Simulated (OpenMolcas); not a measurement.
# Run report: C₄F₆, excited-state calculation (part 1 of 3)

The run: excited-state calculation of C₄F₆, SMILES FC1=C(F)C(F)(F)C1(F)F. Method and program: CASSCF/ANO-RCC-VDZ, DKH2 (OpenMolcas 26.06).

The geometry comes from this level: PBE0-D4/def2-TZVP.

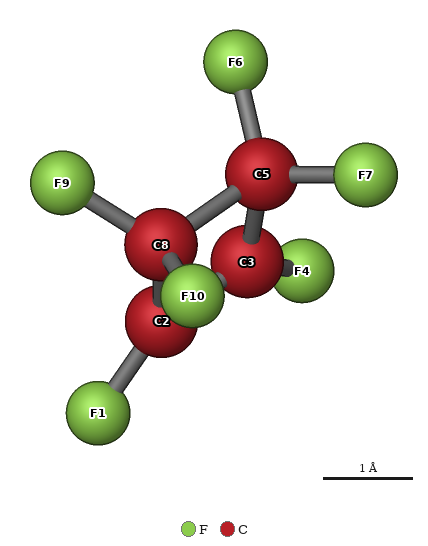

The structure as given in the input (ball-and-stick view, seen at a tilt; atoms are numbered from 1 in the order of the input). Bond lengths as drawn: C–C 1.33 to 1.57 Å and C–F 1.30 to 1.34 Å.

Input file
```
* C4F6 CASSCF

&GATEWAY
  Coord=struct.xyz
  Basis=ANO-RCC-VDZ
  Group=NoSym
  RICD

&SEWARD

&RASSCF
  FileOrb=$CurrDir/step2.RasOrb
  Spin=1
  Nactel=2 0 0
  Inactive=38
  Ras2=2
  CIRoot=3 3 1
  OrbListing=Nothing
  OrbAppear=Compact

&RASSI
  NrOfJobIphs=1 all
```

File struct.xyz
```
10

F     -0.072120    -2.316230     0.763630
C     -0.087540    -1.109800     0.277030
C     -0.606330    -0.538520    -0.811440
F     -1.305940    -0.957560    -1.825060
C     -0.097240     0.828870    -0.479530
F     -1.021680     1.768480    -0.236800
F      0.801770     1.353470    -1.323900
C      0.512470     0.157580     0.799350
F      0.026610     0.614420     1.961950
F      1.849980     0.199290     0.874760
```

Hardware: 1 thread of Intel Xeon @ 2.50GHz (Skylake/Cascade Lake), 160 GiB of memory available, shared host.

Launched with:
```bash
export MOLCAS_MEM=1860
pymolcas step4.input > step4.log
```

Output
```
--- Start Module: gateway ---

                                              &GATEWAY

                       available to each process: 1.9 GB of memory, 1 thread

++    Symmetry information:
      ---------------------

                    Character Table for C1

                             E
                    a        1  x, y, xy, Rz, z, xz, Ry, yz, Rx, I
--

++    Basis set information:
      ----------------------

      Basis set label: F.ANO-RCC...3S2P.

      Electronic valence basis set:
      ------------------
      Associated Effective Charge   9.000000 au
      Associated Actual Charge      9.000000 au
      Nuclear Model: Point charge

      Shell  nPrim  nBasis  Cartesian Spherical Contaminant
         s      14       3        X
         p       9       2        X

      Basis set label: C.ANO-RCC...3S2P.

      Electronic valence basis set:
      ------------------
      Associated Effective Charge   6.000000 au
      Associated Actual Charge      6.000000 au
      Nuclear Model: Point charge

      Shell  nPrim  nBasis  Cartesian Spherical Contaminant
         s      14       3        X
         p       9       2        X

      Basis set label: F.ANO-RCC...3S2P.

      Electronic valence basis set:
      ------------------
      Associated Effective Charge   9.000000 au
      Associated Actual Charge      9.000000 au
      Nuclear Model: Point charge

      Shell  nPrim  nBasis  Cartesian Spherical Contaminant
         s      14       3        X
         p       9       2        X

      Basis set label: C.ANO-RCC...3S2P.

      Electronic valence basis set:
      ------------------
      Associated Effective Charge   6.000000 au
      Associated Actual Charge      6.000000 au
      Nuclear Model: Point charge

      Shell  nPrim  nBasis  Cartesian Spherical Contaminant
         s      14       3        X
         p       9       2        X

      Basis set label: F.ANO-RCC...3S2P.

      Electronic valence basis set:
      ------------------
      Associated Effective Charge   9.000000 au
      Associated Actual Charge      9.000000 au
      Nuclear Model: Point charge

      Shell  nPrim  nBasis  Cartesian Spherical Contaminant
         s      14       3        X
         p       9       2        X

      Basis set label: C.ANO-RCC...3S2P.

      Electronic valence basis set:
      ------------------
      Associated Effective Charge   6.000000 au
      Associated Actual Charge      6.000000 au
      Nuclear Model: Point charge

      Shell  nPrim  nBasis  Cartesian Spherical Contaminant
         s      14       3        X
         p       9       2        X

      Basis set label: F.ANO-RCC...3S2P.

      Electronic valence basis set:
      ------------------
      Associated Effective Charge   9.000000 au
      Associated Actual Charge      9.000000 au
      Nuclear Model: Point charge

      Shell  nPrim  nBasis  Cartesian Spherical Contaminant
         s      14       3        X
         p       9       2        X
--

++    Molecular structure info:
      -------------------------

                    ************************************************
                    **** Cartesian Coordinates / bohr, angstrom ****
                    ************************************************

     Center  Label                x              y              z                     x              y              z
        1      F1              -0.136287      -4.377040       1.443052             -0.072120      -2.316230       0.763630
        2      C2              -0.165427      -2.097218       0.523511             -0.087540      -1.109800       0.277030
        3      C3              -1.145798      -1.017655      -1.533399             -0.606330      -0.538520      -0.811440
        4      F4              -2.467869      -1.809526      -3.448864             -1.305940      -0.957560      -1.825060
        5      C5              -0.183757       1.566337      -0.906180             -0.097240       0.828870      -0.479530
        6      F6              -1.930695       3.341943      -0.447487             -1.021680       1.768480      -0.236800
        7      F7               1.515126       2.557688      -2.501808              0.801770       1.353470      -1.323900
        8      C8               0.968428       0.297783       1.510553              0.512470       0.157580       0.799350
        9      F9               0.050286       1.161086       3.707548              0.026610       0.614420       1.961950
       10      F10              3.495956       0.376604       1.653057              1.849980       0.199290       0.874760

                    ***************************************
                    *    InterNuclear Distances / bohr    *
                    ***************************************

               1 F1            2 C2            3 C3            4 F4            5 C5            6 F6
    1 F1       0.000000
    2 C2       2.458454        0.000000
    3 C3       4.600417        2.521401        0.000000
    4 F4       5.996602        4.600409        2.458442        0.000000
    5 C5       6.391000        3.932682        2.827710        4.804046        0.000000
    6 F6       8.147192        5.800300        4.560851        5.986188        2.532779        0.000000
    7 F7       8.147364        5.800428        4.560856        5.986127        2.532786        4.087661
    8 C8       4.804053        2.827704        3.932680        6.390986        2.962661        4.637429
    9 F9       5.986117        4.560830        5.800436        8.147384        4.637402        5.093598
   10 F10      5.986186        4.560854        5.800287        8.147144        4.637396        6.531008

               7 F7            8 C8            9 F9           10 F10
    7 F7       0.000000
    8 C8       4.637358        0.000000
    9 F9       6.530878        2.532798        0.000000
   10 F10      5.093498        2.532768        4.087663        0.000000

                    *******************************************
                    *    InterNuclear Distances / angstrom    *
                    *******************************************

               1 F1            2 C2            3 C3            4 F4            5 C5            6 F6
    1 F1       0.000000
    2 C2       1.300958        0.000000
    3 C3       2.434436        1.334268        0.000000
    4 F4       3.173265        2.434432        1.300951        0.000000
    5 C5       3.381972        2.081086        1.496360        2.542192        0.000000
    6 F6       4.311308        3.069387        2.413499        3.167754        1.340289        0.000000
    7 F7       4.311399        3.069454        2.413501        3.167722        1.340293        2.163097
    8 C8       2.542195        1.496356        2.081085        3.381964        1.567772        2.454022
    9 F9       3.167717        2.413487        3.069459        4.311410        2.454007        2.695416
   10 F10      3.167753        2.413500        3.069380        4.311283        2.454005        3.456060

               7 F7            8 C8            9 F9           10 F10
    7 F7       0.000000
    8 C8       2.453984        0.000000
    9 F9       3.455992        1.340299        0.000000
   10 F10      2.695363        1.340283        2.163098        0.000000

                    **************************************
                    *    Valence Bond Angles / degree    *
                    **************************************
                          Atom centers                 Phi
                      1 F1       2 C2       3 C3       134.97
                      1 F1       2 C2       8 C8       130.55
                      3 C3       2 C2       8 C8        94.48
                      2 C2       3 C3       4 F4       134.97
                      2 C2       3 C3       5 C5        94.47
                      4 F4       3 C3       5 C5       130.55
                      3 C3       5 C5       6 F6       116.50
                      3 C3       5 C5       7 F7       116.50
                      3 C3       5 C5       8 C8        85.52
                      6 F6       5 C5       7 F7       107.60
                      6 F6       5 C5       8 C8       114.88
                      7 F7       5 C5       8 C8       114.87
                      2 C2       8 C8       5 C5        85.53
                      2 C2       8 C8       9 F9       116.49
                      2 C2       8 C8      10 F10      116.50
                      5 C5       8 C8       9 F9       114.88
                      5 C5       8 C8      10 F10      114.88
                      9 F9       8 C8      10 F10      107.60

           ***************************************************************
           *              Valence Dihedral Angles / degree               *
           ***************************************************************
                    Atom centers                       Phi1     Phi2     Theta
           1 F1       2 C2       3 C3       4 F4        134.97   134.97    -0.00
           1 F1       2 C2       3 C3       5 C5        134.97    94.47   180.00
           1 F1       2 C2       8 C8       5 C5        130.55    85.53  -180.00
           1 F1       2 C2       8 C8       9 F9        130.55   116.49   -64.38
           1 F1       2 C2       8 C8      10 F10       130.55   116.50    64.38
           3 C3       2 C2       8 C8       5 C5         94.48    85.53     0.01
           3 C3       2 C2       8 C8       9 F9         94.48   116.49   115.63
           3 C3       2 C2       8 C8      10 F10        94.48   116.50  -115.62
           4 F4       3 C3       2 C2       8 C8        134.97    94.48   180.00
           5 C5       3 C3       2 C2       8 C8         94.47    94.48    -0.01
           2 C2       3 C3       5 C5       6 F6         94.47   116.50  -115.62
           2 C2       3 C3       5 C5       7 F7         94.47   116.50   115.63
           2 C2       3 C3       5 C5       8 C8         94.47    85.52     0.01
           4 F4       3 C3       5 C5       6 F6        130.55   116.50    64.38
           4 F4       3 C3       5 C5       7 F7        130.55   116.50   -64.37
           4 F4       3 C3       5 C5       8 C8        130.55    85.52  -180.00
           3 C3       5 C5       8 C8       9 F9         85.52   114.88  -117.20
           3 C3       5 C5       8 C8      10 F10        85.52   114.88   117.19
           6 F6       5 C5       8 C8       9 F9        114.88   114.88    -0.00
           6 F6       5 C5       8 C8      10 F10       114.88   114.88  -125.62
           7 F7       5 C5       8 C8       9 F9        114.87   114.88   125.61
           7 F7       5 C5       8 C8      10 F10       114.87   114.88    -0.00
           2 C2       8 C8       5 C5       3 C3         85.53    85.52    -0.01
           2 C2       8 C8       5 C5       6 F6         85.53   114.88   117.19
           2 C2       8 C8       5 C5       7 F7         85.53   114.87  -117.20
--

            Nuclear Potential Energy            597.08567058 au

--- Stop Module: gateway /rc=_RC_ALL_IS_WELL_ ---

--- Start Module: seward ---

                                              &SEWARD

                       available to each process: 1.9 GB of memory, 1 thread

               SEWARD will generate:
                  Multipole Moment integrals up to order  2
                  Kinetic Energy integrals
                  Nuclear Attraction integrals (point charge)
                  One-Electron Hamiltonian integrals
                  Velocity integrals
                  Relativistic Douglas-Kroll-Hess integrals:
                    - Parametrization         : EXP
                    - DKH order of Hamiltonian: 2
                    - DKH order of Properties : 0
                         - multipole moment operators
                         - electric potential operators
                         - contact operators
                  Orbital angular momentum around (  0.0227   0.0540   0.0175 )
                  Velocity quadrupole around (  0.0227   0.0540   0.0175 )
                  Atomic mean-field integrals
                  RI decomposed two-electron repulsion integrals stored Cholesky style
                   - acCD auxiliary basis
                   - CD Threshold:   1.00E-04

                   Integrals are discarded if absolute value <: 1.00E-14
                   Integral cutoff threshold is set to       <: 1.00E-16

            Nuclear Potential Energy            597.08567058 au

      Basis set specifications :
      Symmetry species         a
      Basis functions           90

--- Stop Module: seward /rc=_RC_ALL_IS_WELL_ ---
--- Module seward spent 3 seconds ---

--- Start Module: rasscf ---

                                              &RASSCF

                       available to each process: 1.9 GB of memory, 1 thread

      Header of the ONEINT file:
      --------------------------

      OrdInt status: non-squared

      Cartesian coordinates in angstrom:
      -----------------------------------------------------
      No.  Label        X            Y            Z
      -----------------------------------------------------
       1   F1        -0.07212000  -2.31623000   0.76363000
       2   C2        -0.08754000  -1.10980000   0.27703000
       3   C3        -0.60633000  -0.53852000  -0.81144000
       4   F4        -1.30594000  -0.95756000  -1.82506000
       5   C5        -0.09724000   0.82887000  -0.47953000
       6   F6        -1.02168000   1.76848000  -0.23680000
       7   F7         0.80177000   1.35347000  -1.32390000
       8   C8         0.51247000   0.15758000   0.79935000
       9   F9         0.02661000   0.61442000   1.96195000
      10   F10        1.84998000   0.19929000   0.87476000
      -----------------------------------------------------
      Nuclear repulsion energy =  597.08567058

++    Wave function specifications:
      -----------------------------

      Number of closed shell electrons          76
      Number of electrons in active shells       2
      Max number of holes in RAS1 space          0
      Max nr of electrons in RAS3 space          0
      Number of inactive orbitals               38
      Number of active orbitals                  2
      Number of secondary orbitals              50
      Spin quantum number                      0.0
      State symmetry                             1
--

++    Orbital specifications:
      -----------------------

      Symmetry species                           1
                                                 a
      Frozen orbitals                            0
      Inactive orbitals                         38
      Active orbitals                            2
      RAS1 orbitals                              0
      RAS2 orbitals                              2
      RAS3 orbitals                              0
      Secondary orbitals                        50
      Deleted orbitals                           0
      Number of basis functions                 90
--

++    CI expansion specifications:
      ----------------------------

      Number of CSFs                             3
      Number of spin combinations                3
      Number of determinants                     4
      Number of root(s) required                 3
      Root chosen for geometry opt.              3
      CI roots used                              1     2     3
      weights                                0.333 0.333 0.333
      highest root included in the CI            3
      max. size of the explicit Hamiltonian      3
--

++    Optimization specifications:
      ----------------------------

      RASSCF algorithm: LK RI/DF
      Maximum number of macro iterations       200
      Maximum number of SX iterations          100
      Threshold for RASSCF energy            1.000E-08
      Threshold for max MO rotation          1.000E-01
      Threshold for max BLB element          1.000E-04
      Level shift parameter                  5.000E-01
      Make Quasi-Newton update
--

      The MO-coefficients are taken from the file:
      step2.RasOrb
      Title: RASSCF average (pseudo-natural) orbitals

      Total molecular charge    0.00

      ************************************************************************************************************************
      *                                            Wave function control section                                             *
      ************************************************************************************************************************

                                         RASSCF iterations: Energy and convergence statistics
                                         ----------------------------------------------------

          iter iter root      energy       change     param      element    value   shift minimum  type update hh:mm:ss
 Nr of preliminary CI iterations:   1
        1   1    2    0  -748.25772932    0.00E+00  -3.57E-06   40  48 1  3.14E-06   0.20   0.00    SX    NO    0:00:00
        2   1    2    0  -748.25772932   -1.21E-10  -3.28E-06   38  39 1 -1.96E-06   0.20   0.00    SX    NO    0:00:00
        3   1    2    0  -748.25772932   -2.89E-11  -3.16E-06   38  39 1 -1.89E-06   0.20   0.00    SX    NO    0:00:00
        4   1    2    0  -748.25772932   -2.50E-11  -3.05E-06   38  39 1 -1.82E-06   0.20   0.00    SX    NO    0:00:00
      Convergence after  4 iterations
        5   1    2    0  -748.25772932   -1.51E-11  -3.05E-06   38  39 1 -1.75E-06   0.20   0.00    SX    NO    0:00:00

      ************************************************************************************************************************
                                                      Wave function printout:
                       occupation of active orbitals, and spin coupling of open shells (u,d: Spin up or down)
      ************************************************************************************************************************

      Note: transformation to natural orbitals
      has been made, which may change the order of the CSFs.
```

Time and hardware: the OpenMolcas run behind this (10 atoms in its input) took 8.4 s on one thread of Intel Xeon Platinum 8259CL (Skylake/Cascade Lake). The machine was shared with other jobs, which can slow a run.
